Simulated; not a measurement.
# Molecular dynamics, with input and output: Si$_{2}$H$_{3}$Cl$_{3}$O (part 1 of 2)

The run: molecular dynamics of Si$_{2}$H$_{3}$Cl$_{3}$O. Method and program: RKS PBE/6-31G.

It belongs to a series of runs on one base structure; here: dynamics from the start. Figures and captions count atoms from 1; the log counts them from 0 in places.

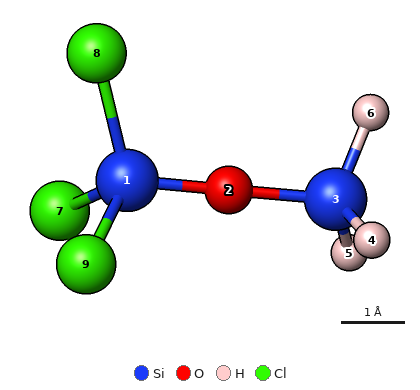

Fig. 1: The structure as given in the input (ball-and-stick view, seen at a tilt; atoms are numbered from 1 in the order of the input). Bond lengths as drawn: Cl–Si 2.17 Å, H–Si 1.51 Å and O–Si 1.65 to 1.73 Å.

### The input
```yaml
crystal:
  periodic: [false, false, false]
  atoms:
    - { symbol: Si, position_ang: [-0.07986, -0.032886, -0.22574] }
    - { symbol: O, position_ang: [-0.726834, -0.230873, 1.277885] }
    - { symbol: Si, position_ang: [-1.422489, -0.431603, 2.850069] }
    - { symbol: H, position_ang: [-2.577225, -1.39494, 2.7221] }
    - { symbol: H, position_ang: [-0.350219, -0.984814, 3.756745] }
    - { symbol: H, position_ang: [-1.889246, 0.92302, 3.323765] }
    - { symbol: Cl, position_ang: [2.085992, 0.000573, -0.116628] }
    - { symbol: Cl, position_ang: [-0.758484, 1.833696, -1.098972] }
    - { symbol: Cl, position_ang: [-0.682437, -1.662874, -1.524123] }
basis:
  gaussian: { orbitals: "6-31G" }
hamiltonian:
  xc: pbe
md:
  timestep: 0.25
  n_steps: 100
  ensemble: nve_milne
  temperature: 300.0
  initial_velocities: maxwell_boltzmann
  seed: 100717
```

Hardware: 1 thread of Arm Neoverse V1, 24 GiB of memory available, shared host.

Command:
```bash
dft run input.yaml --threads 1 --pin off --max-ram 2048MiB --backend cpu --events-out ev --progress --plain --runs-dir out
```

### Output
```
Engine: dft, aarch64-unknown-linux-gnu
Functional definition: PBE
  parameter kappa = 0.804
  parameter beta = 0.06672455060314922
  exchange = pbe_x(kappa = kappa, mu = beta*pi^2/3)
  correlation = pbe_c(beta = beta)
937 factors; integrals over basis functions are off by at most 1.6e-4 eV
mean field evaluation 1: about -55385.1976 eV, gradient 5.9e1 eV
mean field evaluation 2: about -55327.9014 eV, gradient 1.7e2 eV
mean field evaluation 4: about -55391.5868 eV, gradient 1.4e1 eV
mean field evaluation 8: about -55392.1853 eV, gradient 5.3e-1 eV
mean field evaluation 16: about -55392.1860 eV, gradient 2.6e-5 eV
mean field -55392.18598528 eV, -2035.6252887869 hartree, gradient 2.6e-5 eV, S^2 0.000000; 0 other end points of the search recorded, 0 dependent functions left out
the calculation of the forces begins
reference -55392.18602714 eV, -2035.6252903252 hartree; 45, 45 occupied and 35, 35 virtual orbitals, 937 factors
md step     0: t =     0.00 fs  T =   300.0 K  F+E_penalty+E_count = -55392.18598528 eV  E_kin = 0.271446 eV  conserved = -55391.91453928 eV  (25 SCF iters)
these checks for a lower state are left out or cut short: starts, cluster_reference, orbital_swaps, neighbouring_geometries, increment
937 factors; integrals over basis functions are off by at most 1.6e-4 eV
mean field -55392.18563856 eV, -2035.6252760452 hartree, gradient 6.7e-6 eV, S^2 0.000000; 0 other end points of the search recorded, 0 dependent functions left out
the calculation of the forces begins
reference -55392.18568042 eV, -2035.6252775834 hartree; 45, 45 occupied and 35, 35 virtual orbitals, 937 factors
md step     1: t =     0.25 fs  T =   299.6 K  F+E_penalty+E_count = -55392.18563856 eV  E_kin = 0.271099 eV  conserved = -55391.91453926 eV  (22 SCF iters)
[... from here on the SCF iterations and repeated set-up lines of each step are left out, up to the last step ...]
md step     2: t =     0.50 fs  T =   298.5 K  F+E_penalty+E_count = -55392.18460213 eV  E_kin = 0.270063 eV  conserved = -55391.91453916 eV  (22 SCF iters)
md step     3: t =     0.75 fs  T =   296.6 K  F+E_penalty+E_count = -55392.18289523 eV  E_kin = 0.268356 eV  conserved = -55391.91453944 eV  (22 SCF iters)
md step     4: t =     1.00 fs  T =   294.0 K  F+E_penalty+E_count = -55392.18055458 eV  E_kin = 0.266015 eV  conserved = -55391.91453930 eV  (22 SCF iters)
md step     5: t =     1.25 fs  T =   290.8 K  F+E_penalty+E_count = -55392.17763311 eV  E_kin = 0.263093 eV  conserved = -55391.91453964 eV  (22 SCF iters)
md step     6: t =     1.50 fs  T =   287.0 K  F+E_penalty+E_count = -55392.17419741 eV  E_kin = 0.259658 eV  conserved = -55391.91453978 eV  (22 SCF iters)
md step     7: t =     1.75 fs  T =   282.7 K  F+E_penalty+E_count = -55392.17032800 eV  E_kin = 0.255788 eV  conserved = -55391.91453976 eV  (22 SCF iters)
md step     8: t =     2.00 fs  T =   278.0 K  F+E_penalty+E_count = -55392.16611351 eV  E_kin = 0.251574 eV  conserved = -55391.91453971 eV  (22 SCF iters)
md step     9: t =     2.25 fs  T =   273.1 K  F+E_penalty+E_count = -55392.16164921 eV  E_kin = 0.247109 eV  conserved = -55391.91454000 eV  (21 SCF iters)
md step    10: t =     2.50 fs  T =   268.0 K  F+E_penalty+E_count = -55392.15703201 eV  E_kin = 0.242492 eV  conserved = -55391.91453986 eV  (21 SCF iters)
md step    11: t =     2.75 fs  T =   262.8 K  F+E_penalty+E_count = -55392.15235707 eV  E_kin = 0.237817 eV  conserved = -55391.91453982 eV  (21 SCF iters)
md step    12: t =     3.00 fs  T =   257.7 K  F+E_penalty+E_count = -55392.14771354 eV  E_kin = 0.233174 eV  conserved = -55391.91453998 eV  (21 SCF iters)
md step    13: t =     3.25 fs  T =   252.7 K  F+E_penalty+E_count = -55392.14318080 eV  E_kin = 0.228641 eV  conserved = -55391.91453989 eV  (21 SCF iters)
md step    14: t =     3.50 fs  T =   247.9 K  F+E_penalty+E_count = -55392.13882537 eV  E_kin = 0.224285 eV  conserved = -55391.91453987 eV  (21 SCF iters)
md step    15: t =     3.75 fs  T =   243.3 K  F+E_penalty+E_count = -55392.13469841 eV  E_kin = 0.220158 eV  conserved = -55391.91453998 eV  (21 SCF iters)
md step    16: t =     4.00 fs  T =   239.0 K  F+E_penalty+E_count = -55392.13083390 eV  E_kin = 0.216294 eV  conserved = -55391.91454007 eV  (21 SCF iters)
md step    17: t =     4.25 fs  T =   235.1 K  F+E_penalty+E_count = -55392.12724795 eV  E_kin = 0.212708 eV  conserved = -55391.91454012 eV  (21 SCF iters)
md step    18: t =     4.50 fs  T =   231.4 K  F+E_penalty+E_count = -55392.12393976 eV  E_kin = 0.209399 eV  conserved = -55391.91454051 eV  (21 SCF iters)
md step    19: t =     4.75 fs  T =   228.1 K  F+E_penalty+E_count = -55392.12089090 eV  E_kin = 0.206350 eV  conserved = -55391.91454044 eV  (21 SCF iters)
md step    20: t =     5.00 fs  T =   224.9 K  F+E_penalty+E_count = -55392.11807035 eV  E_kin = 0.203530 eV  conserved = -55391.91454038 eV  (22 SCF iters)
md step    21: t =     5.25 fs  T =   222.0 K  F+E_penalty+E_count = -55392.11543531 eV  E_kin = 0.200895 eV  conserved = -55391.91454033 eV  (22 SCF iters)
md step    22: t =     5.50 fs  T =   219.3 K  F+E_penalty+E_count = -55392.11293461 eV  E_kin = 0.198394 eV  conserved = -55391.91454044 eV  (22 SCF iters)
md step    23: t =     5.75 fs  T =   216.6 K  F+E_penalty+E_count = -55392.11051295 eV  E_kin = 0.195973 eV  conserved = -55391.91454040 eV  (26 SCF iters)
md step    24: t =     6.00 fs  T =   213.9 K  F+E_penalty+E_count = -55392.10811434 eV  E_kin = 0.193574 eV  conserved = -55391.91454021 eV  (22 SCF iters)
md step    25: t =     6.25 fs  T =   211.3 K  F+E_penalty+E_count = -55392.10568525 eV  E_kin = 0.191145 eV  conserved = -55391.91454035 eV  (22 SCF iters)
md step    26: t =     6.50 fs  T =   208.5 K  F+E_penalty+E_count = -55392.10317816 eV  E_kin = 0.188638 eV  conserved = -55391.91454042 eV  (22 SCF iters)
md step    27: t =     6.75 fs  T =   205.6 K  F+E_penalty+E_count = -55392.10055382 eV  E_kin = 0.186014 eV  conserved = -55391.91454018 eV  (22 SCF iters)
md step    28: t =     7.00 fs  T =   202.5 K  F+E_penalty+E_count = -55392.09778353 eV  E_kin = 0.183243 eV  conserved = -55391.91454038 eV  (22 SCF iters)
md step    29: t =     7.25 fs  T =   199.3 K  F+E_penalty+E_count = -55392.09485065 eV  E_kin = 0.180310 eV  conserved = -55391.91454063 eV  (22 SCF iters)
md step    30: t =     7.50 fs  T =   195.9 K  F+E_penalty+E_count = -55392.09175040 eV  E_kin = 0.177210 eV  conserved = -55391.91454037 eV  (22 SCF iters)
md step    31: t =     7.75 fs  T =   192.2 K  F+E_penalty+E_count = -55392.08849121 eV  E_kin = 0.173951 eV  conserved = -55391.91454059 eV  (22 SCF iters)
md step    32: t =     8.00 fs  T =   188.5 K  F+E_penalty+E_count = -55392.08509330 eV  E_kin = 0.170553 eV  conserved = -55391.91454063 eV  (22 SCF iters)
md step    33: t =     8.25 fs  T =   184.6 K  F+E_penalty+E_count = -55392.08158785 eV  E_kin = 0.167047 eV  conserved = -55391.91454037 eV  (22 SCF iters)
md step    34: t =     8.50 fs  T =   180.7 K  F+E_penalty+E_count = -55392.07801551 eV  E_kin = 0.163475 eV  conserved = -55391.91454059 eV  (22 SCF iters)
md step    35: t =     8.75 fs  T =   176.7 K  F+E_penalty+E_count = -55392.07442456 eV  E_kin = 0.159884 eV  conserved = -55391.91454063 eV  (22 SCF iters)
md step    36: t =     9.00 fs  T =   172.8 K  F+E_penalty+E_count = -55392.07086870 eV  E_kin = 0.156328 eV  conserved = -55391.91454021 eV  (22 SCF iters)
md step    37: t =     9.25 fs  T =   168.9 K  F+E_penalty+E_count = -55392.06740567 eV  E_kin = 0.152865 eV  conserved = -55391.91454041 eV  (22 SCF iters)
md step    38: t =     9.50 fs  T =   165.3 K  F+E_penalty+E_count = -55392.06409385 eV  E_kin = 0.149553 eV  conserved = -55391.91454045 eV  (22 SCF iters)
md step    39: t =     9.75 fs  T =   161.9 K  F+E_penalty+E_count = -55392.06099088 eV  E_kin = 0.146451 eV  conserved = -55391.91454027 eV  (22 SCF iters)
md step    40: t =    10.00 fs  T =   158.7 K  F+E_penalty+E_count = -55392.05815123 eV  E_kin = 0.143611 eV  conserved = -55391.91454030 eV  (22 SCF iters)
md step    41: t =    10.25 fs  T =   155.9 K  F+E_penalty+E_count = -55392.05562485 eV  E_kin = 0.141085 eV  conserved = -55391.91454031 eV  (22 SCF iters)
md step    42: t =    10.50 fs  T =   153.5 K  F+E_penalty+E_count = -55392.05345465 eV  E_kin = 0.138914 eV  conserved = -55391.91454017 eV  (22 SCF iters)
md step    43: t =    10.75 fs  T =   151.6 K  F+E_penalty+E_count = -55392.05167551 eV  E_kin = 0.137135 eV  conserved = -55391.91454027 eV  (22 SCF iters)
md step    44: t =    11.00 fs  T =   150.1 K  F+E_penalty+E_count = -55392.05031292 eV  E_kin = 0.135773 eV  conserved = -55391.91454029 eV  (22 SCF iters)
md step    45: t =    11.25 fs  T =   149.0 K  F+E_penalty+E_count = -55392.04938201 eV  E_kin = 0.134842 eV  conserved = -55391.91454022 eV  (22 SCF iters)
md step    46: t =    11.50 fs  T =   148.5 K  F+E_penalty+E_count = -55392.04888697 eV  E_kin = 0.134347 eV  conserved = -55391.91454026 eV  (22 SCF iters)
md step    47: t =    11.75 fs  T =   148.4 K  F+E_penalty+E_count = -55392.04882066 eV  E_kin = 0.134280 eV  conserved = -55391.91454038 eV  (27 SCF iters)
md step    48: t =    12.00 fs  T =   148.8 K  F+E_penalty+E_count = -55392.04916418 eV  E_kin = 0.134624 eV  conserved = -55391.91454038 eV  (22 SCF iters)
md step    49: t =    12.25 fs  T =   149.6 K  F+E_penalty+E_count = -55392.04988787 eV  E_kin = 0.135348 eV  conserved = -55391.91454036 eV  (22 SCF iters)
md step    50: t =    12.50 fs  T =   150.8 K  F+E_penalty+E_count = -55392.05095087 eV  E_kin = 0.136411 eV  conserved = -55391.91453995 eV  (22 SCF iters)
md step    51: t =    12.75 fs  T =   152.3 K  F+E_penalty+E_count = -55392.05230385 eV  E_kin = 0.137764 eV  conserved = -55391.91454008 eV  (22 SCF iters)
md step    52: t =    13.00 fs  T =   154.0 K  F+E_penalty+E_count = -55392.05388755 eV  E_kin = 0.139348 eV  conserved = -55391.91454001 eV  (22 SCF iters)
md step    53: t =    13.25 fs  T =   155.9 K  F+E_penalty+E_count = -55392.05563579 eV  E_kin = 0.141096 eV  conserved = -55391.91453965 eV  (22 SCF iters)
md step    54: t =    13.50 fs  T =   158.0 K  F+E_penalty+E_count = -55392.05747790 eV  E_kin = 0.142938 eV  conserved = -55391.91453976 eV  (21 SCF iters)
md step    55: t =    13.75 fs  T =   160.0 K  F+E_penalty+E_count = -55392.05933887 eV  E_kin = 0.144799 eV  conserved = -55391.91453963 eV  (21 SCF iters)
md step    56: t =    14.00 fs  T =   162.0 K  F+E_penalty+E_count = -55392.06114244 eV  E_kin = 0.146603 eV  conserved = -55391.91453945 eV  (21 SCF iters)
md step    57: t =    14.25 fs  T =   163.9 K  F+E_penalty+E_count = -55392.06281387 eV  E_kin = 0.148274 eV  conserved = -55391.91453963 eV  (21 SCF iters)
md step    58: t =    14.50 fs  T =   165.5 K  F+E_penalty+E_count = -55392.06428143 eV  E_kin = 0.149742 eV  conserved = -55391.91453945 eV  (21 SCF iters)
md step    59: t =    14.75 fs  T =   166.8 K  F+E_penalty+E_count = -55392.06547907 eV  E_kin = 0.150940 eV  conserved = -55391.91453909 eV  (21 SCF iters)
md step    60: t =    15.00 fs  T =   167.8 K  F+E_penalty+E_count = -55392.06635000 eV  E_kin = 0.151811 eV  conserved = -55391.91453930 eV  (21 SCF iters)
md step    61: t =    15.25 fs  T =   168.3 K  F+E_penalty+E_count = -55392.06684711 eV  E_kin = 0.152308 eV  conserved = -55391.91453921 eV  (21 SCF iters)
md step    62: t =    15.50 fs  T =   168.4 K  F+E_penalty+E_count = -55392.06693548 eV  E_kin = 0.152397 eV  conserved = -55391.91453886 eV  (21 SCF iters)
md step    63: t =    15.75 fs  T =   168.1 K  F+E_penalty+E_count = -55392.06659577 eV  E_kin = 0.152057 eV  conserved = -55391.91453910 eV  (22 SCF iters)
md step    64: t =    16.00 fs  T =   167.2 K  F+E_penalty+E_count = -55392.06582281 eV  E_kin = 0.151284 eV  conserved = -55391.91453890 eV  (22 SCF iters)
md step    65: t =    16.25 fs  T =   165.9 K  F+E_penalty+E_count = -55392.06462781 eV  E_kin = 0.150089 eV  conserved = -55391.91453875 eV  (22 SCF iters)
md step    66: t =    16.50 fs  T =   164.1 K  F+E_penalty+E_count = -55392.06303839 eV  E_kin = 0.148499 eV  conserved = -55391.91453897 eV  (22 SCF iters)
md step    67: t =    16.75 fs  T =   162.0 K  F+E_penalty+E_count = -55392.06109715 eV  E_kin = 0.146558 eV  conserved = -55391.91453879 eV  (22 SCF iters)
md step    68: t =    17.00 fs  T =   159.5 K  F+E_penalty+E_count = -55392.05886079 eV  E_kin = 0.144322 eV  conserved = -55391.91453876 eV  (22 SCF iters)
md step    69: t =    17.25 fs  T =   156.8 K  F+E_penalty+E_count = -55392.05639794 eV  E_kin = 0.141859 eV  conserved = -55391.91453895 eV  (22 SCF iters)
md step    70: t =    17.50 fs  T =   153.9 K  F+E_penalty+E_count = -55392.05378631 eV  E_kin = 0.139247 eV  conserved = -55391.91453891 eV  (22 SCF iters)
md step    71: t =    17.75 fs  T =   150.9 K  F+E_penalty+E_count = -55392.05110911 eV  E_kin = 0.136570 eV  conserved = -55391.91453891 eV  (22 SCF iters)
md step    72: t =    18.00 fs  T =   148.0 K  F+E_penalty+E_count = -55392.04845188 eV  E_kin = 0.133913 eV  conserved = -55391.91453904 eV  (26 SCF iters)
md step    73: t =    18.25 fs  T =   145.2 K  F+E_penalty+E_count = -55392.04589809 eV  E_kin = 0.131359 eV  conserved = -55391.91453895 eV  (22 SCF iters)
md step    74: t =    18.50 fs  T =   142.6 K  F+E_penalty+E_count = -55392.04352535 eV  E_kin = 0.128986 eV  conserved = -55391.91453895 eV  (22 SCF iters)
md step    75: t =    18.75 fs  T =   140.2 K  F+E_penalty+E_count = -55392.04140173 eV  E_kin = 0.126863 eV  conserved = -55391.91453901 eV  (22 SCF iters)
md step    76: t =    19.00 fs  T =   138.2 K  F+E_penalty+E_count = -55392.03958234 eV  E_kin = 0.125043 eV  conserved = -55391.91453898 eV  (22 SCF iters)
md step    77: t =    19.25 fs  T =   136.6 K  F+E_penalty+E_count = -55392.03810699 eV  E_kin = 0.123568 eV  conserved = -55391.91453901 eV  (22 SCF iters)
md step    78: t =    19.50 fs  T =   135.3 K  F+E_penalty+E_count = -55392.03699860 eV  E_kin = 0.122459 eV  conserved = -55391.91453934 eV  (22 SCF iters)
md step    79: t =    19.75 fs  T =   134.5 K  F+E_penalty+E_count = -55392.03626105 eV  E_kin = 0.121722 eV  conserved = -55391.91453937 eV  (22 SCF iters)
md step    80: t =    20.00 fs  T =   134.1 K  F+E_penalty+E_count = -55392.03588155 eV  E_kin = 0.121342 eV  conserved = -55391.91453937 eV  (22 SCF iters)
md step    81: t =    20.25 fs  T =   134.0 K  F+E_penalty+E_count = -55392.03583032 eV  E_kin = 0.121291 eV  conserved = -55391.91453929 eV  (22 SCF iters)
md step    82: t =    20.50 fs  T =   134.3 K  F+E_penalty+E_count = -55392.03606291 eV  E_kin = 0.121524 eV  conserved = -55391.91453939 eV  (22 SCF iters)
md step    83: t =    20.75 fs  T =   134.8 K  F+E_penalty+E_count = -55392.03652326 eV  E_kin = 0.121984 eV  conserved = -55391.91453951 eV  (22 SCF iters)
md step    84: t =    21.00 fs  T =   135.5 K  F+E_penalty+E_count = -55392.03714644 eV  E_kin = 0.122607 eV  conserved = -55391.91453932 eV  (22 SCF iters)
md step    85: t =    21.25 fs  T =   136.3 K  F+E_penalty+E_count = -55392.03786301 eV  E_kin = 0.123324 eV  conserved = -55391.91453947 eV  (21 SCF iters)
md step    86: t =    21.50 fs  T =   137.1 K  F+E_penalty+E_count = -55392.03860221 eV  E_kin = 0.124063 eV  conserved = -55391.91453948 eV  (21 SCF iters)
md step    87: t =    21.75 fs  T =   137.9 K  F+E_penalty+E_count = -55392.03929582 eV  E_kin = 0.124757 eV  conserved = -55391.91453927 eV  (21 SCF iters)
md step    88: t =    22.00 fs  T =   138.5 K  F+E_penalty+E_count = -55392.03988128 eV  E_kin = 0.125342 eV  conserved = -55391.91453947 eV  (21 SCF iters)
md step    89: t =    22.25 fs  T =   139.0 K  F+E_penalty+E_count = -55392.04030470 eV  E_kin = 0.125765 eV  conserved = -55391.91453948 eV  (21 SCF iters)
md step    90: t =    22.50 fs  T =   139.2 K  F+E_penalty+E_count = -55392.04052289 eV  E_kin = 0.125984 eV  conserved = -55391.91453917 eV  (21 SCF iters)
md step    91: t =    22.75 fs  T =   139.2 K  F+E_penalty+E_count = -55392.04050529 eV  E_kin = 0.125966 eV  conserved = -55391.91453939 eV  (21 SCF iters)
md step    92: t =    23.00 fs  T =   138.9 K  F+E_penalty+E_count = -55392.04023445 eV  E_kin = 0.125695 eV  conserved = -55391.91453941 eV  (22 SCF iters)
md step    93: t =    23.25 fs  T =   138.3 K  F+E_penalty+E_count = -55392.03970654 eV  E_kin = 0.125167 eV  conserved = -55391.91453917 eV  (22 SCF iters)
md step    94: t =    23.50 fs  T =   137.5 K  F+E_penalty+E_count = -55392.03893092 eV  E_kin = 0.124392 eV  conserved = -55391.91453939 eV  (22 SCF iters)
md step    95: t =    23.75 fs  T =   136.4 K  F+E_penalty+E_count = -55392.03792951 eV  E_kin = 0.123390 eV  conserved = -55391.91453970 eV  (22 SCF iters)
md step    96: t =    24.00 fs  T =   135.0 K  F+E_penalty+E_count = -55392.03673416 eV  E_kin = 0.122195 eV  conserved = -55391.91453940 eV  (26 SCF iters)
md step    97: t =    24.25 fs  T =   133.6 K  F+E_penalty+E_count = -55392.03538698 eV  E_kin = 0.120847 eV  conserved = -55391.91453962 eV  (22 SCF iters)
md step    98: t =    24.50 fs  T =   132.0 K  F+E_penalty+E_count = -55392.03393668 eV  E_kin = 0.119397 eV  conserved = -55391.91453963 eV  (22 SCF iters)
md step    99: t =    24.75 fs  T =   130.3 K  F+E_penalty+E_count = -55392.03243703 eV  E_kin = 0.117898 eV  conserved = -55391.91453943 eV  (22 SCF iters)
these checks for a lower state are left out or cut short: starts, cluster_reference, orbital_swaps, neighbouring_geometries, increment
937 factors; integrals over basis functions are off by at most 1.6e-4 eV
mean field -55392.03094460 eV, -2035.6195911468 hartree, gradient 8.2e-6 eV, S^2 0.000000; 0 other end points of the search recorded, 0 dependent functions left out
the calculation of the forces begins
reference -55392.03098663 eV, -2035.6195926914 hartree; 45, 45 occupied and 35, 35 virtual orbitals, 937 factors
937 factors; integrals over basis functions are off by at most 1.6e-4 eV
mean field evaluation 704: about -55392.0309 eV, gradient 4.0e-4 eV
mean field -55392.03094460 eV, -2035.6195911468 hartree, gradient 8.2e-6 eV, S^2 0.000000; 1 other end points of the search recorded, 0 dependent functions left out
the calculation of the forces begins
reference -55392.03098663 eV, -2035.6195926914 hartree; 45, 45 occupied and 35, 35 virtual orbitals, 937 factors
md step   100: t =    25.00 fs  T =   128.6 K  F+E_penalty+E_count = -55392.03094460 eV  E_kin = 0.116405 eV  conserved = -55391.91453961 eV  (26 SCF iters)
```

Run time: the PBE/6-31G dynamics run behind this (9 atoms in its input) took 8.5 min on one thread of Arm Neoverse V1. The machine was shared, so the time is rough. The program was a development build.
